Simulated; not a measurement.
## TaN/AlN/RuAl: conductance against the thickness of the layer

Wanted: T(E), the conductance and its decay constant for TaN/AlN/RuAl. The lower electrode is TaN rock salt(001), the upper one RuAl B2(001); the barrier is AlN zinc blende(001) (N and Al faces). In the first transport cell, after relaxation, the nearest pair of electrode and barrier is Ta–N at 2.21 Å, at a slant, at the lower face and Al–Al at 2.85 Å, at a slant, at the upper one. All share a net of side 3.118 Å, which strains the lower electrode by -0.2 %, the upper one by +3.9 % and the barrier by +0.2 %, against typed lattice constants near PBE's. The first steps treat the bulk electrodes alone.

Method: PBE DFT, plane waves, PAW files, in the first sound run; inputs show where later runs differ.

**1. Starting point**

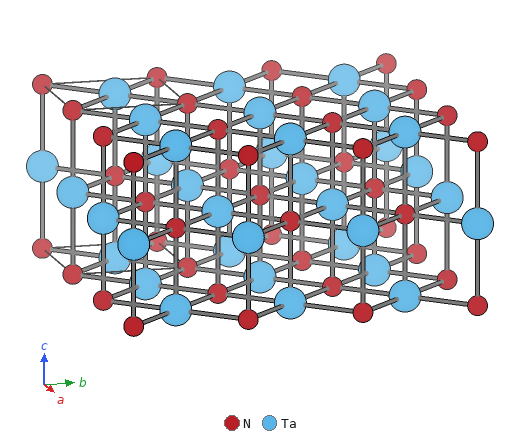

The starting structure, seen slightly off an axis (nitrogen red, tantalum blue). 3×3×1 cells are drawn. Some periodic images of atoms are drawn too.

**2. Layer spacing of the electrode, 4 atoms, electrode TaN rock salt(001)**

The electrode is held to the junction's net and relaxed along the normal; its spacing is used for the ideal lead layers.

input.yaml

```yaml
crystal:
  lattice:
    - [3.118, 0.0, 0.0]
    - [0.0, 3.118, 0.0]
    - [0.0, 0.0, 4.4273374788]
  atoms:
    - { symbol: "N", position: [0.0, 0.0, 0.0] }
    - { symbol: Ta, position: [0.5, 0.5, 0.0] }
    - { symbol: "N", position: [0.5, 0.5, 0.5] }
    - { symbol: Ta, position: [0.0, 0.0, 0.5] }
kpoints:
  mp_grid: { grid: [12, 12, 7] }
scf:
  occupations: { method: fermi_dirac, width: 0.1 }
  max_iter: 150
hamiltonian:
  xc: pbe
relax:
  f_tol: 0.01
  max_steps: 40
  cell: { fix: [a, b, angles] }
```

The run is started by

```
$ dft run input.yaml --threads 4 --pin off --max-ram 12288MiB --backend cpu --events-out ev --progress --plain --runs-dir out
```

Numbers of over 12 decimals in the logs are rounded to 6 here.

The program printed:

```text
Engine: dft, aarch64-unknown-linux-gnu
Pseudopotentials: kind: paw
Pseudopotential: N, paw, valence charge 5, recommended cutoff 420 eV (normal), N.paw
Pseudopotential: Ta, paw, valence charge 13, recommended cutoff 420 eV (normal), Ta.paw
Functional definition: PBE
  parameter kappa = 0.804
  parameter beta = 0.066725
  exchange = pbe_x(kappa = kappa, mu = beta*pi^2/3)
  correlation = pbe_c(beta = beta)
Crystal: 4 atoms, lattice volume = 43.042 Å³
Basis set: ecut = 420 eV, 855 PW (Γ), exchange–correlation on 48×48×60 points (8 copies of the dense FFT grid, shifted against one another)
Bands: 22, of which v1, the nominal top of the filled ones, is band 18 counted from 1 (17 counted from 0)
Symmetry: 32 space group operations
Space group: I4/mmm (ITA 139), of the structure as read, at distance tolerance 3.5e-5 Å
k-points: 112 of 1008
Non-local potential: N, projectors of the file, l = 0: 2, l = 1: 2, l = 2: 1
Non-local potential: Ta, projectors of the file, l = 0: 3, l = 1: 2, l = 2: 2, l = 3: 1
PAW form: soft (Blöchl's): semilocal exchange-correlation on the pseudo side does not see the compensation charge
PAW one-centre angular grid: N, 110 points (default); XC on 64 Gauss nodes
PAW one-centre angular grid: Ta, 590 points (default); XC on 64 Gauss nodes
Initial density: superposition of atomic densities (neutral atoms: chi_scale 0, normalization atom), corrected by the library's trained network
Initial wavefunctions: pseudopotential atomic-orbital guess
Functional: x = pbe(κ = 0.804, μ = 0.219515), c = pbe(β = 0.066725)
SCF iter   1: F=—  HF=-20635.867529 eV  |F-HF|=—  |Δ(HF+E_count)|=         —  Δρ=1.81e-3  dr2=7.55e-4  ethr=1.77e-3  ⟨swp⟩=5.3  Hψ=23364  notcnv=0  defer=3
automatic band count: the SCF goes on with 26 bands, as 22 were too few: the levels above may hold too much charge
preconditioner: auto → Kerker (q_TF=auto, 2.648 Å⁻¹)  [metal: Δε(μ)=0.034 eV  Ē_g=10.933 eV  σ=0.100 eV  W_gap=0.08  n_scr=14 (ndim 8)  ℏωp=25.3 eV  f_vac=0.000  D(μ)=1.75/eV (n_scr^D=14)]
SCF iter   2: F=—  HF=-20635.867426 eV  |F-HF|=—  |Δ(HF+E_count)|=   1.02e-4  Δρ=9.74e-4  dr2=1.70e-4  ethr=2.10e-6  ⟨swp⟩=2.4  Hψ=5690  notcnv=0
SCF iter   3: F=—  HF=-20635.867657 eV  |F-HF|=—  |Δ(HF+E_count)|=   2.31e-4  Δρ=1.75e-4  dr2=9.01e-6  ethr=4.72e-7  ⟨swp⟩=2.0  Hψ=3810  notcnv=0
SCF iter   4: F=—  HF=-20635.867856 eV  |F-HF|=—  |Δ(HF+E_count)|=   1.99e-4  Δρ=5.91e-5  dr2=8.60e-7  ethr=2.50e-8  ⟨swp⟩=2.1  Hψ=4409  notcnv=0
iter 5 did not close the SCF: its close was put off for the readings that it lacked (scf_convergence_deferred on its scf_iter line)
SCF iter   5: F=-20635.867856 eV  HF=-20635.867856 eV  |F-HF|=6.96e-9  |Δ(HF+E_count)|=   3.28e-8  Δρ=6.96e-6  dr2=8.81e-9  ethr=2.39e-9  ⟨swp⟩=2.8  Hψ=5117  notcnv=0
SCF iter   6: F=-20635.867856 eV  HF=-20635.867856 eV  |F-HF|=3.78e-10  |Δ(HF+E_count)|=   7.98e-9  Δρ=1.76e-6  dr2=5.76e-10  ethr=2.45e-11  ⟨swp⟩=2.0  Hψ=8537  notcnv=0
SCF 1 converged in 6 iterations: F = -20635.867856 eV  dr2 = 5.76e-10
  greatest PAW one-centre occupation: 0.999 electrons in one spin orbital (limit 2), on the Ta atom at site 3 (counted from 0), in its partial waves of l = 0
relax step   1: F+E_penalty+E_count = -20635.86785607 eV  Δ(F+E_penalty+E_count) = +0.000e0 eV  max|allowed force component| = 2.206e-30 eV/Å  Δτ_max = 0.0000 Å  P = +0.456 GPa  Ω = 43.042 Å³  fix = [a, b, alpha, beta, gamma]  reactions: a +1.143, b +1.143 GPa  (6 SCF iters, dr2 threshold 1.00e-7 eV, accepted)
Crystal: 4 atoms, lattice volume = 42.983 Å³
Bands: 26, of which v1, the nominal top of the filled ones, is band 18 counted from 1 (17 counted from 0)
Initial density: handed on by an earlier stage of this run
Initial wavefunctions: those handed on with the density
iter 1 solved again at ethr=1.25e-7 eV; its pass at ethr=3.10e-3 eV (dr2=4.48e-5 eV) is discarded
SCF iter   1: F=—  HF=-20635.868004 eV  |F-HF|=—  |Δ(HF+E_count)|=         —  Δρ=4.04e-4  dr2=5.16e-5  ethr=1.25e-7  ⟨swp⟩=2.0  Hψ=13181  notcnv=0
preconditioner: auto → Kerker (q_TF=auto, 2.649 Å⁻¹)  [metal: Δε(μ)=0.019 eV  Ē_g=10.953 eV  σ=0.100 eV  W_gap=0.05  n_scr=14 (ndim 8)  ℏωp=25.3 eV  f_vac=0.000  D(μ)=1.75/eV (n_scr^D=14)]
SCF iter   2: F=—  HF=-20635.868199 eV  |F-HF|=—  |Δ(HF+E_count)|=   1.96e-4  Δρ=2.13e-4  dr2=1.51e-5  ethr=1.25e-7  ⟨swp⟩=2.2  Hψ=3835  notcnv=0
iter 3 did not close the SCF: its close was put off for the readings that it lacked (scf_convergence_deferred on its scf_iter line)
SCF iter   3: F=-20635.868194 eV  HF=-20635.868194 eV  |F-HF|=6.92e-8  |Δ(HF+E_count)|=   5.54e-6  Δρ=2.73e-5  dr2=2.33e-7  ethr=4.21e-8  ⟨swp⟩=2.3  Hψ=3845  notcnv=0
iter 4 did not close the SCF: its close was put off for the readings that it lacked (scf_convergence_deferred on its scf_iter line)
SCF iter   4: F=-20635.868194 eV  HF=-20635.868194 eV  |F-HF|=7.09e-10  |Δ(HF+E_count)|=   3.47e-8  Δρ=4.74e-6  dr2=3.63e-9  ethr=6.47e-10  ⟨swp⟩=2.5  Hψ=4557  notcnv=0
iter 5 did not close the SCF: its close was put off for the readings that it lacked (scf_convergence_deferred on its scf_iter line)
SCF iter   5: F=-20635.868194 eV  HF=-20635.868194 eV  |F-HF|=2.91e-11  |Δ(HF+E_count)|=  9.53e-10  Δρ=7.91e-7  dr2=1.64e-10  ethr=1.01e-11  ⟨swp⟩=1.5  Hψ=3351  notcnv=0
SCF iter   6: F=-20635.868194 eV  HF=-20635.868194 eV  |F-HF|=3.64e-12  |Δ(HF+E_count)|=  2.91e-11  Δρ=1.44e-7  dr2=4.79e-12  ethr=1.00e-12  ⟨swp⟩=1.0  Hψ=6284  notcnv=0
SCF 2 converged in 6 iterations: F = -20635.868194 eV  dr2 = 4.79e-12
relax step   2: F+E_penalty+E_count = -20635.86819391 eV  Δ(F+E_penalty+E_count) = -3.378e-4 eV  max|allowed force component| = 5.300e-30 eV/Å  Δτ_max = 0.0000 Å  P = +0.913 GPa  Ω = 42.983 Å³  energy of the carried Pulay correction = +1.840e-4 eV  fix = [a, b, alpha, beta, gamma]  reactions: a +1.325, b +1.325 GPa  (6 SCF iters, dr2 threshold 4.00e-7 eV, accepted)
Crystal: 4 atoms, lattice volume = 42.988 Å³
iter 1 solved again at ethr=1.41e-9 eV; its pass at ethr=3.10e-3 eV (dr2=5.06e-7 eV) is discarded
SCF iter   1: F=—  HF=-20635.867972 eV  |F-HF|=—  |Δ(HF+E_count)|=         —  Δρ=4.30e-5  dr2=5.43e-7  ethr=1.41e-9  ⟨swp⟩=2.0  Hψ=13178  notcnv=0
preconditioner: auto → Kerker (q_TF=auto, 2.649 Å⁻¹)  [metal: Δε(μ)=0.021 eV  Ē_g=10.951 eV  σ=0.100 eV  W_gap=0.05  n_scr=14 (ndim 8)  ℏωp=25.3 eV  f_vac=0.000  D(μ)=1.75/eV (n_scr^D=14)]
SCF iter   2: F=—  HF=-20635.868179 eV  |F-HF|=—  |Δ(HF+E_count)|=   2.07e-4  Δρ=1.76e-5  dr2=1.06e-7  ethr=1.41e-9  ⟨swp⟩=2.0  Hψ=4979  notcnv=0
iter 3 did not close the SCF: its close was put off for the readings that it lacked (scf_convergence_deferred on its scf_iter line)
SCF iter   3: F=-20635.868179 eV  HF=-20635.868179 eV  |F-HF|=5.59e-9  |Δ(HF+E_count)|=   3.43e-8  Δρ=4.96e-6  dr2=9.85e-9  ethr=2.94e-10  ⟨swp⟩=2.2  Hψ=3807  notcnv=0
iter 4 did not close the SCF: its close was put off for the readings that it lacked (scf_convergence_deferred on its scf_iter line)
SCF iter   4: F=-20635.868179 eV  HF=-20635.868179 eV  |F-HF|=3.64e-11  |Δ(HF+E_count)|=   3.43e-9  Δρ=9.75e-7  dr2=1.47e-10  ethr=2.74e-11  ⟨swp⟩=2.7  Hψ=4697  notcnv=0
iter 5 did not close the SCF: its close was put off for the readings that it lacked (scf_convergence_deferred on its scf_iter line)
SCF iter   5: F=-20635.868179 eV  HF=-20635.868179 eV  |F-HF|=1.82e-11  |Δ(HF+E_count)|=  6.91e-11  Δρ=1.18e-7  dr2=2.59e-12  ethr=1.00e-12  ⟨swp⟩=1.1  Hψ=3043  notcnv=0
SCF iter   6: F=-20635.868179 eV  HF=-20635.868179 eV  |F-HF|=1.09e-11  |Δ(HF+E_count)|=    0.00e0  Δρ=3.25e-8  dr2=2.85e-13  ethr=1.00e-12  ⟨swp⟩=1.0  Hψ=6274  notcnv=0
SCF 3 converged in 6 iterations: F = -20635.868179 eV  dr2 = 2.85e-13
relax step   3: F+E_penalty+E_count = -20635.86817892 eV  Δ(F+E_penalty+E_count) = +1.498e-5 eV  max|allowed force component| = 1.755e-29 eV/Å  Δτ_max = 0.0000 Å  P = +0.872 GPa  Ω = 42.988 Å³  energy of the carried Pulay correction = +1.676e-4 eV  fix = [a, b, alpha, beta, gamma]  reactions: a +1.309, b +1.309 GPa  (6 SCF iters, dr2 threshold 2.02e-8 eV, accepted)
Initial wavefunctions: pseudopotential atomic-orbital guess (no wavefunctions were taken with the density)
iter 1 solved again at ethr=3.40e-8 eV; its pass at ethr=3.10e-3 eV (dr2=1.23e-5 eV) is discarded
SCF iter   1: F=—  HF=-20635.867827 eV  |F-HF|=—  |Δ(HF+E_count)|=         —  Δρ=1.69e-5  dr2=3.95e-8  ethr=3.40e-8  ⟨swp⟩=3.3  Hψ=20142  notcnv=0
SCF iter   2: F=—  HF=-20635.868035 eV  |F-HF|=—  |Δ(HF+E_count)|=   2.07e-4  Δρ=6.04e-6  dr2=5.11e-9  ethr=1.10e-10  ⟨swp⟩=3.0  Hψ=5634  notcnv=0
SCF iter   3: F=—  HF=-20635.868035 eV  |F-HF|=—  |Δ(HF+E_count)|=   1.59e-9  Δρ=4.00e-6  dr2=2.22e-9  ethr=1.42e-11  ⟨swp⟩=1.0  Hψ=2912  notcnv=0
iter 4 did not close the SCF: its close was put off for the readings that it lacked (scf_convergence_deferred on its scf_iter line)
SCF iter   4: F=-20635.868035 eV  HF=-20635.868035 eV  |F-HF|=7.28e-12  |Δ(HF+E_count)|=   1.23e-9  Δρ=1.92e-7  dr2=6.36e-12  ethr=6.16e-12  ⟨swp⟩=2.5  Hψ=4196  notcnv=0
iter 5 did not close the SCF: its close was put off for the readings that it lacked (scf_convergence_deferred on its scf_iter line)
SCF iter   5: F=-20635.868035 eV  HF=-20635.868035 eV  |F-HF|=0.00e0  |Δ(HF+E_count)|=  7.28e-12  Δρ=2.97e-8  dr2=2.99e-13  ethr=1.00e-12  ⟨swp⟩=1.0  Hψ=2912  notcnv=0
iter 6 did not close the SCF: its close was put off for the readings that it lacked (scf_convergence_deferred on its scf_iter line)
SCF iter   6: F=-20635.868035 eV  HF=-20635.868035 eV  |F-HF|=0.00e0  |Δ(HF+E_count)|=    0.00e0  Δρ=1.74e-8  dr2=7.00e-14  ethr=1.00e-12  ⟨swp⟩=1.0  Hψ=2912  notcnv=0
iter 7 did not close the SCF: its close was put off for the readings that it lacked (scf_convergence_deferred on its scf_iter line)
SCF iter   7: F=-20635.868035 eV  HF=-20635.868035 eV  |F-HF|=1.46e-11  |Δ(HF+E_count)|=  1.09e-11  Δρ=9.18e-9  dr2=1.58e-14  ethr=1.00e-12  ⟨swp⟩=1.0  Hψ=2912  notcnv=0
SCF iter   8: F=-20635.868035 eV  HF=-20635.868035 eV  |F-HF|=0.00e0  |Δ(HF+E_count)|=  1.82e-11  Δρ=4.06e-9  dr2=2.95e-15  ethr=1.00e-12  ⟨swp⟩=1.1  Hψ=6282  notcnv=0
SCF 4 converged in 8 iterations: F = -20635.868035 eV  dr2 = 2.95e-15
relax step   4: F+E_penalty+E_count = -20635.86803472 eV  Δ(F+E_penalty+E_count) = +1.442e-4 eV  max|allowed force component| = 3.363e-29 eV/Å  Δτ_max = 0.0000 Å  P = +0.867 GPa  Ω = 42.988 Å³  fix = [a, b, alpha, beta, gamma]  reactions: a +1.305, b +1.305 GPa  stress off target by 1.05e-2 GPa on what of the cell is left free  SCF on the basis re-selected at this cell (its energy is not comparable with the rows above)  (8 SCF iters)
basis re-selected at this cell: Δ(F+E_penalty+E_count) = +1.442e-4 eV, ΔP = -0.006 GPa vs the last step (what re-selecting the basis moved, of the pressure what is left beyond the Pulay correction that the steps carried, after the strain that the cell walked since its last selection, with what the two solves' SCF thresholds leave and, on support functions, any second-order correction that the steps lacked; it is no m [...]
SCF converged after 8 iterations
Free energy (F): -20635.868035 eV
Harris-Foulkes:  -20635.868035 eV  (|F-HF|=0.00e0)
Internal energy: -20635.812181 eV  (E = F + TS)
E sigma→0 (E₀):  -20635.840108 eV
Entropy (-TS):   -0.055854 eV (-13.963 meV/atom)
Fermi energy:    21.431862 eV
--- Per-component energies (eV) ---
  E_band       = -96.446938
  E_kinetic    = 1001.218077
  E_local      = -1181.053176  (includes V_loc(G=0)·N_el)
  E_nonlocal   = 119.717038
  E_hartree    = 396.956336
  E_xc         = -560.025304
  E_vxc        = -564.994375  (∫ρ·V_xc dr)
  E_paw        = -17048.510679  (= ΣΔE_a)
  E_vpaw       = -265.247482  (= ΣTr[D̂ρ^β])
  E_aug_tail   = 0.000309  (compensation charges beyond the density's cutoff)
  E_ewald      = -3364.114781
  E_smearing   = -0.055854  (= −TS)
  E_closure    = 0.000000  (closes the sum)
  Σ components = -20635.868035   (vs F -20635.868035, Δ=0.00e0)
--- Forces (eV/Å), atoms counted from 1 ---
  atom   1  N     -0.00000000     0.00000000    -0.00000000
  atom   2  Ta     0.00000000    -0.00000000    -0.00000000
  atom   3  N     -0.00000000    -0.00000000    -0.00000000
  atom   4  Ta     0.00000000     0.00000000    -0.00000000
  max |Σ_I F_I| component: 8.95e-29 eV/Å
--- Stress (GPa, compression-positive) ---
        1.305209       0.000000       0.000000
        0.000000       1.305209       0.000000
        0.000000       0.000000      -0.010507
  P = ⅓ Tr σ = 0.8666 GPa (8.666 kbar)
--- Relaxed structure (3 steps of the walk, 3 accepted, 1 SCFs on fresh bases) ---
  F+E_penalty+E_count = -20635.86803472 eV   max|allowed force component| = 3.363e-29 eV/Å   (the final SCF, on the basis selected at the relaxed cell)
  cell:  # Å, volume = 42.9882 Å³
    - [3.118, 0, 0.0]
    - [0, 3.118, 0.0]
    - [0.0, 0.0, 4.421775]
  atoms:
    - { symbol: N, position: [0, 0, 0.0] }
    - { symbol: Ta, position: [0.500000, 0.500000, 0.0] }
    - { symbol: N, position: [0.500000, 0.500000, 0.5] }
    - { symbol: Ta, position: [0, 0, 0.5] }
```

Wall time 5.5 s (4 threads of Arm Neoverse V2, shared host); peak memory 0.4 GiB; 20 s of CPU time.

The steps of the relaxation:

| step | energy less that of the first step (eV) | largest force component (eV/Å) | pressure (GPa) | volume (Å³) |
| --- | --- | --- | --- | --- |
| 1 | 0.0000 | 0.0000 | 0.46 | 43.04 |
| 2 | -0.0003 | 0.0000 | 0.91 | 42.98 |
| 3 | -0.0003 | 0.0000 | 0.87 | 42.99 |
| 4* | -0.0002 | 0.0000 | 0.87 | 42.99 |

Relaxation steps marked * repeat the geometry before them on a plane-wave basis chosen anew for their cell, so energy and pressure can jump there.

Forces are held to the 32 operations that the run works with; a distortion that breaks them can't arise in this run.

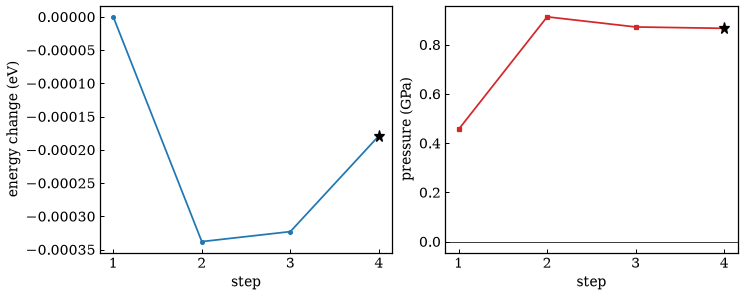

Energy and pressure along the relaxation. Stars mark steps on a basis chosen anew.

| cell as run | before | after | change |
| --- | --- | --- | --- |
| a (Å) | 3.118 | 3.118 | +0.0 % |
| b (Å) | 3.118 | 3.118 | +0.0 % |
| c (Å) | 4.427 | 4.422 | -0.1 % |
| volume (Å³/atom) | 10.76 | 10.75 | -0.1 % |

The relaxed structure:

```xyz
4
Lattice="3.1180 0.0000 0.0000 0.0000 3.1180 0.0000 0.0000 0.0000 4.4218" Properties=species:S:1:pos:R:3 pbc="T T T"
N     0.0000    0.0000    0.0000
Ta    1.5590    1.5590    0.0000
N     1.5590    1.5590    2.2109
Ta    0.0000    0.0000    2.2109
```

Numbers from this step:

| Property | Result |
| --- | --- |
| free energy | -20635.8680 eV |
| Fermi energy | 21.43 eV |
| pressure | 0.8666 GPa |

[end of part 1 of 7]

[Logs are printed without paths, hosts, clocks, repeated set-up lines and the standing remarks that a program may print on its own settings, such as how far it seeks lower states.]

[Hosts, paths, dates, database ids (printed as entryN), source tags and the programs' standing remarks are cut or masked in the printed files.]
